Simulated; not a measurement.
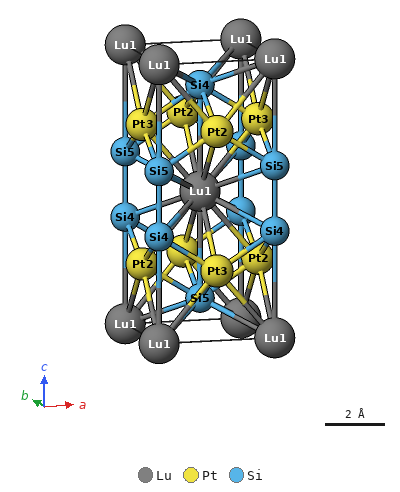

Figure 1. The structure as given in the input (ball-and-stick view of the cell 2 times as large as that of the calculation, set on its symmetry axes, seen slightly off an axis; atoms are numbered from 1 in the order of the input).

## Run report: LuPt$_{2}$Si$_{2}$, single-point calculation

System: LuPt$_{2}$Si$_{2}$ (5 atoms in the cell).
Method: DFT, r2SCAN, plane waves, PAW.

The structure was built on a prototype by a generator; it need not be a known phase. The run did not end well. Figures and captions count atoms from 1; the log counts them from 0 in places.

Input
```yaml
crystal:
  lattice:
    - [-2.0722555599, 2.0722555599, 4.8697417483]
    - [2.0722555599, -2.0722555599, 4.8697417483]
    - [2.0722555599, 2.0722555599, -4.8697417483]
  atoms:
    - { symbol: Lu, position: [0.0, 0.0, 0.0] }
    - { symbol: Pt, position: [0.75, 0.25, 0.5] }
    - { symbol: Pt, position: [0.25, 0.75, 0.5] }
    - { symbol: Si, position: [0.3826551252, 0.3826551252, 0.0] }
    - { symbol: Si, position: [0.6173448748, 0.6173448748, 0.0] }
  symmetry: { detect: false }
basis:
  ecutwfc: 500
  ecutrho_ratio: 4
  xc_grid: 4
kpoints:
  mp_grid: { grid: [10, 10, 10] }
hamiltonian:
  xc: r2scan
scf:
  occupations: { method: gaussian, width: 0.05 }
output:
  forces: true
  stress: true
  write_density: true
  write_potential: true
  elf: true
  volumetric_format: npy
```

Run on 4 threads of Arm Neoverse V2, 24 GiB of memory available, shared host.

Launch command:
```bash
dft run input.yaml --threads 4 --pin off --max-ram 8192MiB --backend cpu --events-out ev --progress --plain --runs-dir out
```

The program's output
```
Engine: dft, aarch64-unknown-linux-gnu
Pseudopotentials: kind: paw
Pseudopotential: Lu, paw, valence charge 25, recommended cutoff 500 eV (meta_gga), Lu.paw
Pseudopotential: Pt, paw, valence charge 18, recommended cutoff 500 eV (meta_gga), Pt.paw
Pseudopotential: Si, paw, valence charge 4, recommended cutoff 500 eV (meta_gga), Si.paw
Functional definition: r2SCAN
  parameter k0 = 0.174
  parameter k1 = 0.065
  parameter a1 = 4.9479
  exchange = r2scan_x(k0 = k0, k1 = k1, a1 = a1)
  correlation = r2scan_c
Crystal: 5 atoms, lattice volume = 83.647 Å³
Basis set: ecut = 500 eV, 2121 PW (Γ), exchange–correlation on 180×180×180 points (64 copies of the dense FFT grid, shifted against one another)
Bands: 42, of which v1, the nominal top of the filled ones, is band 35 counted from 1 (34 counted from 0)
Symmetry: 1 space group operations
k-points: 504 of 1000 (time reversal used)
Non-local potential: Lu, projectors of the file, l = 0: 3, l = 1: 2, l = 2: 2, l = 3: 3
Non-local potential: Pt, projectors of the file, l = 0: 3, l = 1: 2, l = 2: 2, l = 3: 1
Non-local potential: Si, projectors of the file, l = 0: 2, l = 1: 2, l = 2: 2
PAW form: soft (Blöchl's): semilocal exchange-correlation on the pseudo side does not see the compensation charge
PAW frozen core: Lu, regenerated for the run's functional (the file was generated under x = pbe(κ = 0.804, μ = 0.2195149727645171), c = pbe(β = 0.06672455060314922))
PAW frozen core: Pt, regenerated for the run's functional (the file was generated under x = pbe(κ = 0.804, μ = 0.2195149727645171), c = pbe(β = 0.06672455060314922))
PAW frozen core: Si, regenerated for the run's functional (the file was generated under x = pbe(κ = 0.804, μ = 0.2195149727645171), c = pbe(β = 0.06672455060314922))
PAW one-centre angular grid: Lu, 974 points (default); XC on 160 Gauss nodes
PAW one-centre angular grid: Pt, 590 points (default); XC on 160 Gauss nodes
PAW one-centre angular grid: Si, 302 points (default); XC on 160 Gauss nodes
Initial density: superposition of atomic densities (neutral atoms: chi_scale 0, normalization atom), corrected by the library's trained network
Initial wavefunctions: pseudopotential atomic-orbital guess
Functional: x = r2scan, c = r2scan; τ floored in thin density (d = 2e-4 eV/Å³)
SCF iter   1: F=—  HF=-41100.559084 eV  |F-HF|=—  |Δ(HF+E_count)|=         —  Δρ=1.48e-2  dr2=3.15e-1  dr2_τ=7.82e-2  ethr=1.77e-3  ⟨swp⟩=6.7  Hψ=94797  notcnv=0  defer=19
preconditioner: auto → Kerker (q_TF=auto, 2.642 Å⁻¹)  [metal: Δε(μ)=0.010 eV  Ē_g=11.473 eV  σ=0.050 eV  W_gap=0.11  n_scr=32 (ndim 8)  ℏωp=29.0 eV  f_vac=0.000  D(μ)=1.96/eV (n_scr^D=10)]
SCF iter   2: F=—  HF=-41100.537395 eV  |F-HF|=—  |Δ(HF+E_count)|=   2.17e-2  Δρ=5.88e-3  dr2=4.65e-2  dr2_τ=9.63e-3  ethr=4.56e-4  ⟨swp⟩=3.0  Hψ=46778  notcnv=0  defer=1010
SCF iter   3: F=—  HF=-41100.529909 eV  |F-HF|=—  |Δ(HF+E_count)|=   7.49e-3  Δρ=3.48e-3  dr2=1.36e-2  dr2_τ=1.42e-3  ethr=6.75e-5  ⟨swp⟩=3.0  Hψ=41916  notcnv=0  defer=1010
SCF iter   4: F=—  HF=-41100.528776 eV  |F-HF|=—  |Δ(HF+E_count)|=   1.13e-3  Δρ=2.16e-3  dr2=5.86e-3  dr2_τ=1.24e-4  ethr=1.96e-5  ⟨swp⟩=2.0  Hψ=30542  notcnv=0  defer=998
SCF iter   5: F=—  HF=-41100.528699 eV  |F-HF|=—  |Δ(HF+E_count)|=   7.69e-5  Δρ=5.33e-4  dr2=5.24e-4  dr2_τ=1.78e-5  ethr=8.49e-6  ⟨swp⟩=2.8  Hψ=35713  notcnv=0  defer=998
SCF iter   6: F=—  HF=-41100.528741 eV  |F-HF|=—  |Δ(HF+E_count)|=   4.24e-5  Δρ=1.29e-4  dr2=1.42e-5  dr2_τ=3.39e-6  ethr=7.59e-7  ⟨swp⟩=2.0  Hψ=33158  notcnv=0  defer=998
SCF iter   7: F=—  HF=-41100.528866 eV  |F-HF|=—  |Δ(HF+E_count)|=   1.25e-4  Δρ=4.83e-5  dr2=1.34e-6  dr2_τ=2.09e-7  ethr=2.05e-8  ⟨swp⟩=2.0  Hψ=36761  notcnv=0  defer=998
```

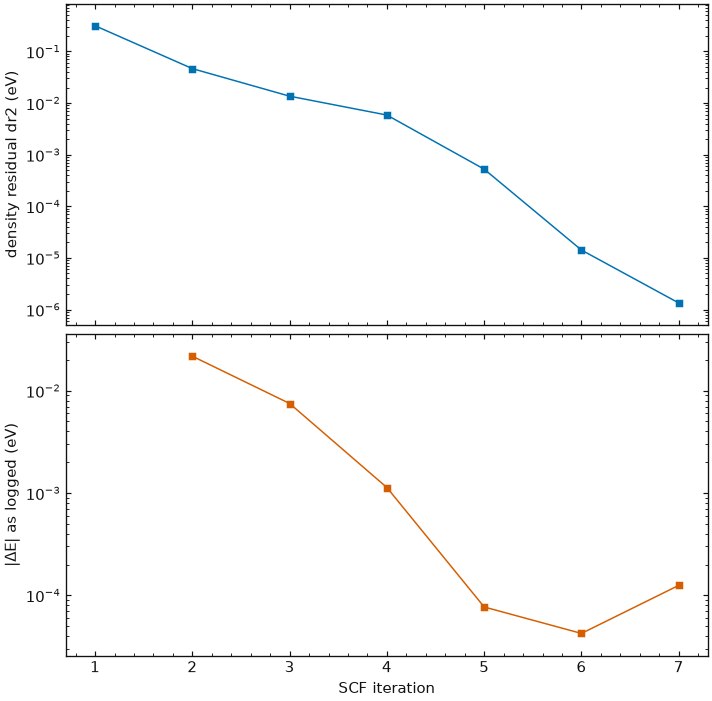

Figure 2. Convergence of the self-consistent field: density residual dr2 and size of the energy change against the SCF iteration. The run ended after 7 iterations.

Outcome

```csv
quantity,value
outcome,stopped at the time limit
space group (tolerance 0.01 Å),I4/mmm (139)
wall time,70 s (CPU time 4.6 min)
peak memory,1.9 GiB
```

Settings chosen away from the usual ones: basis.xc_grid = 4, crystal.symmetry = {"detect": false}. The run was cut off by its time limit, so the output is incomplete. The program warns: Warning: RAYON_NUM_THREADS=4 ignored (pool sized by the plan → 4); use --threads N.
